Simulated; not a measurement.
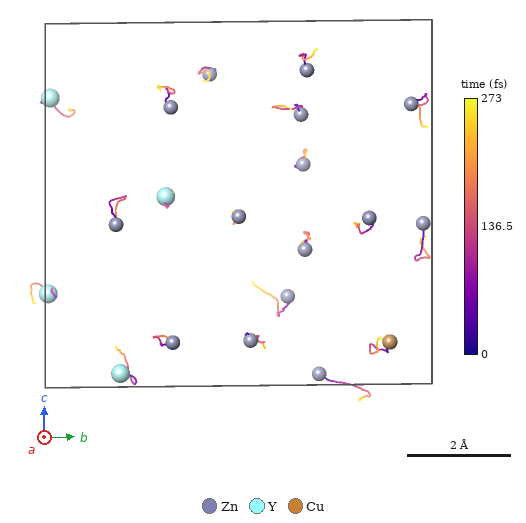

First-principles dynamics of an amorphous cell of composition Y$_{4}$Zn$_{15}$Cu (20 atoms in the cell), 273 fs long. Lines trace each atom's path, coloured by time; spheres stand at the starting positions. Seen along the a axis in the simulation cell.

These are results of DFT PBE, scalar-relativistic, plane waves, PAW, not measurements. Set-up: plane-wave cutoff 420 eV; k-point mesh 1 × 1 × 1; Fermi-Dirac smearing 0.118 eV; set temperature 1370 K; time step 3 fs.

Input file:
```yaml
crystal:
  lattice:
    - [7.08189, 0.055227, -0.043226]
    - [0.055227, 7.537512, 0.038165]
    - [-0.043226, 0.038165, 7.093807]
  atoms:
    - { symbol: Zn, position: [0.6916096464, 0.5309809582, 0.1238987837] }
    - { symbol: Zn, position: [0.9323969257, 0.6766798345, 0.8653203713] }
    - { symbol: Zn, position: [0.8276264681, 0.5005792114, 0.4647100041] }
    - { symbol: Zn, position: [0.1939629069, 0.6670508755, 0.6065918298] }
    - { symbol: Zn, position: [0.8198153778, 0.3245515673, 0.7668623974] }
    - { symbol: Zn, position: [0.1535142433, 0.4249953132, 0.8566890844] }
    - { symbol: Zn, position: [0.1265524833, 0.6269035171, 0.2444466239] }
    - { symbol: Zn, position: [0.9695184075, 0.3299932059, 0.1205240416] }
    - { symbol: Zn, position: [0.5853494876, 0.9772169296, 0.4410271266] }
    - { symbol: Zn, position: [0.5522959349, 0.6613454911, 0.7434254066] }
    - { symbol: Zn, position: [0.9185881122, 0.8379749571, 0.45714122] }
    - { symbol: Zn, position: [0.3694333155, 0.708386895, 0.0302843348] }
    - { symbol: Zn, position: [0.7375756584, 0.9465670871, 0.7692999219] }
    - { symbol: Zn, position: [0.4948696133, 0.6716161171, 0.3721701018] }
    - { symbol: Zn, position: [0.901566796, 0.1830375431, 0.4460866039] }
    - { symbol: "Y", position: [0.1668514614, 0.0078018269, 0.2579813613] }
    - { symbol: "Y", position: [0.5203211947, 0.1947605235, 0.037074345] }
    - { symbol: "Y", position: [0.140314065, 0.012864237, 0.7959353409] }
    - { symbol: "Y", position: [0.4161773306, 0.3116360439, 0.5217954428] }
    - { symbol: Cu, position: [0.8164304683, 0.8911327688, 0.115928566] }
  symmetry: { detect: false }
basis:
  ecutwfc: 420
  xc_grid: 1
kpoints:
  mp_grid: { grid: [1, 1, 1], shift: [0.25, 0.25, 0.25] }
hamiltonian:
  xc: pbe
scf:
  occupations: { method: fermi_dirac, width: 0.1181 }
  lower_state_search: "off"
  convergence: { dr2_threshold: 1.0e-05 }
output:
  forces: true
  stress: true
md:
  timestep: 3.0
  n_steps: 91
  ensemble: nvt_langevin
  friction: 0.03
  temperature: 1370.0
  initial_velocities: maxwell_boltzmann
  seed: 70764
```

Command:
```bash
dft run input.yaml --threads 2 --pin off --max-ram 5120MiB --backend cpu --events-out ev --progress --plain --runs-dir out
```

Describe the motion.

In the second half of the run the atoms are, in the root-mean-square, this far from where they began (common drift taken out): Zn 0.53 Å, Y 0.36 Å, Cu 0.36 Å. Against the typical shortest distance between atoms in the first frame, about 2.5 Å these are large excursions, but over 273 fs one can't yet tell strong vibration from the start of diffusion. The mean temperature in the second half is 1202 K (standard deviation 180 K). The potential energy still changes at the end, so equilibrium isn't shown. The potential energy in the second half lies on average 38.4 meV per atom above the first frame. The mean pressure there is 4.4 GPa.

Limits of the set-up: the k-point mesh may be coarse for a cell with partly filled bands; the periodic images lie only 7.1 Å apart, so the values are limited by the cell's size.

Cost: 7 min on 2 threads of Arm Neoverse V1, with other jobs on the host, peak memory 0.65 GiB.
